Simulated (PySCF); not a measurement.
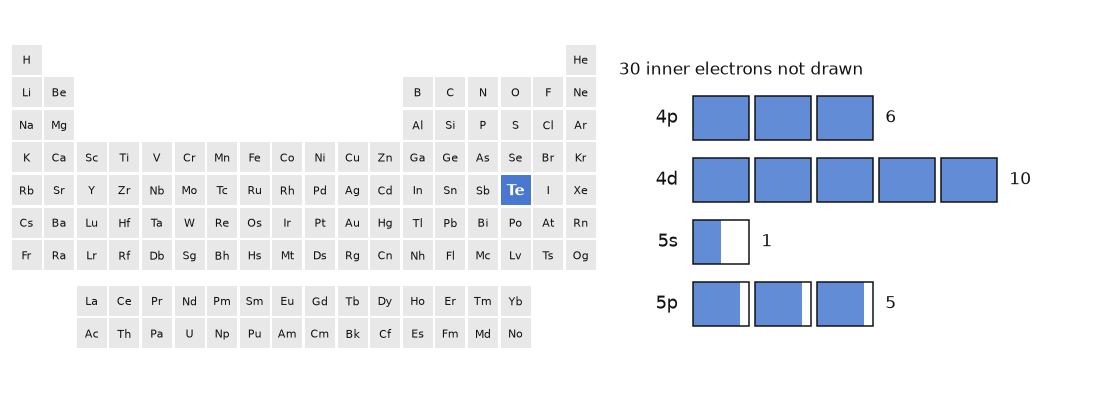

Fig. 1: Left, the place of tellurium in the periodic table; right, the outer shells of the nominal configuration: a box for each of the 2l + 1 orbitals, shaded by the share of the shell that is filled, with the electron count at the right.

## Te: atomic calculation

System: Te, configuration 1s2 2s2 2p6 3s2 3p6 3d10 4s2 4p6 4d10 5s1 5p5, multiplicity 3.
Method: unrestricted wB97M-V, aug-cc-pwCVDZ-PP with ECP28, scalar-relativistic core potential (PySCF).

Summary:

| quantity | value |
| --- | --- |
| outcome | converged |
| total energy (valence electrons, under a core potential) | −267.600243 hartree |
| ⟨S²⟩ | 2.007 |
| ⟨L²⟩ | 2.01 |
| SCF iterations | 7 |
| hardware | 1 CPU thread, shared host |
| CPU time | 2 s (integrals apart) |

Remarks:

The driver held the occupations shell by shell, and empty s levels lie below the filled 5p. This is not the ground configuration of the species.

Input file:
```python
from pyscf import gto, scf, dft, mp, cc
mol = gto.M(atom="Te 0 0 0", charge=0, spin=2, symmetry="D2h",
            basis="aug-cc-pwCVDZ-PP",
            ecp="aug-cc-pwCVDZ-PP")
mf = dft.UKS(mol, xc="WB97M_V")
mf.irrep_nelec = {'Ag': (4, 3), 'B1g': (1, 1), 'B2g': (1, 1), 'B3g': (1, 1), 'B1u': (2, 2), 'B2u': (2, 2), 'B3u': (2, 1)}
mf.kernel()
```

The script is an equivalent of what the driver set up; the driver started from orbitals of its own, so the log can be shorter than this script's would be, and it computed the properties (radii, ⟨L²⟩, response) afterwards. It held the occupations shell by shell, which the script's counts by irreducible representation don't always enforce.

Output (extracts):
```
damping factor = 0
level_shift factor = 0
DIIS = <class 'pyscf.scf.diis.CDIIS'>
diis_start_cycle = 1
diis_space = 10
diis_damp = 0
SCF conv_tol = 1e-09
SCF conv_tol_grad = None
number electrons alpha = 13  beta = 11
XC functionals = WB97M_V
    N. Mardirossian and M. Head-Gordon.,  J. Chem. Phys. 144, 214110 (2016)
NLC functional = WB97M_V
cycle= 1 E= -267.59971881881  delta_E= -0.00742  |g|= 0.0202  |ddm|= 0.549
cycle= 2 E= -267.600162312976  delta_E= -0.000443  |g|= 0.00974  |ddm|= 0.0995
cycle= 3 E= -267.600224734926  delta_E= -6.24e-05  |g|= 0.00398  |ddm|= 0.0365
cycle= 4 E= -267.60024185095  delta_E= -1.71e-05  |g|= 0.000747  |ddm|= 0.0217
cycle= 5 E= -267.600242968762  delta_E= -1.12e-06  |g|= 6.6e-05  |ddm|= 0.00744
cycle= 6 E= -267.600242972049  delta_E= -3.29e-09  |g|= 6.39e-06  |ddm|= 0.000279
cycle= 7 E= -267.600242972095  delta_E= -4.56e-11  |g|= 4.77e-07  |ddm|= 3.32e-05
converged SCF energy = -267.600242972095  <S^2> = 2.0074743  2S+1 = 3.0049787
```

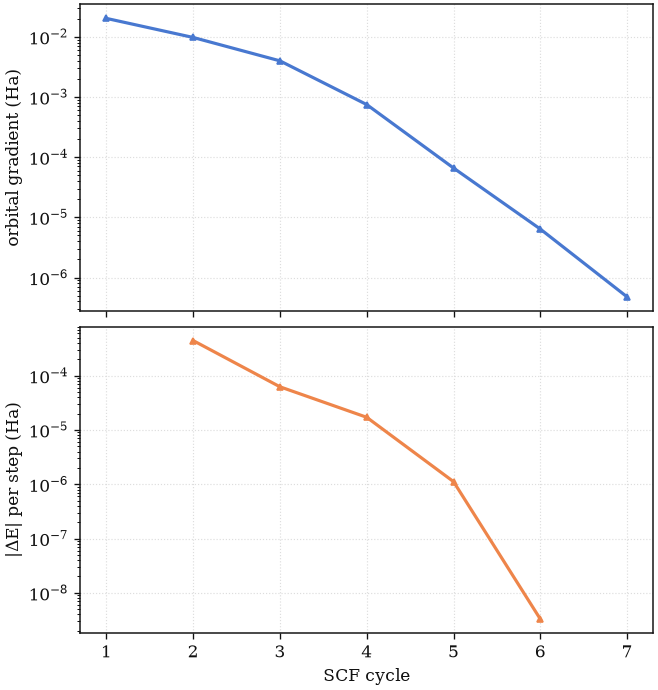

Fig. 2: Convergence: orbital gradient and change of the energy from step to step (the smallest changes aren't drawn) against the SCF cycle. The residual falls at every step. It goes from 0.020 to 4.8×10⁻⁷ in 7 steps.

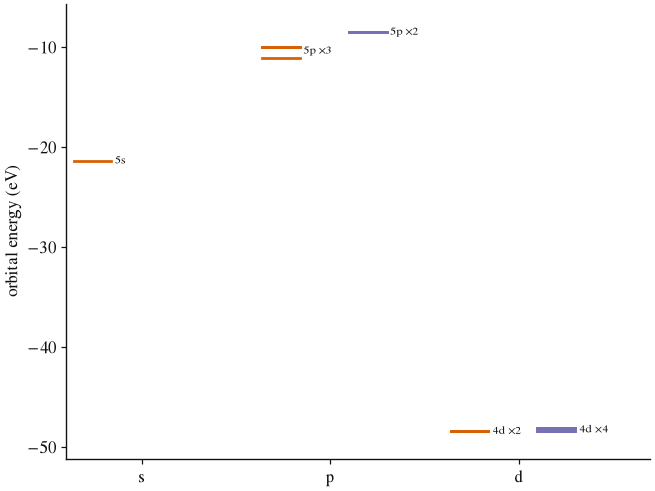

Fig. 3: Orbital energies of the mean field, from the top down to −48.4 eV, by angular momentum, α spin at the left of each column and β at the right; ×n counts the orbitals under one label. Empty levels that the record names by l alone aren't drawn. The highest filled orbital is 5p β at −8.48 eV, the lowest empty one s β at −11.7 eV.
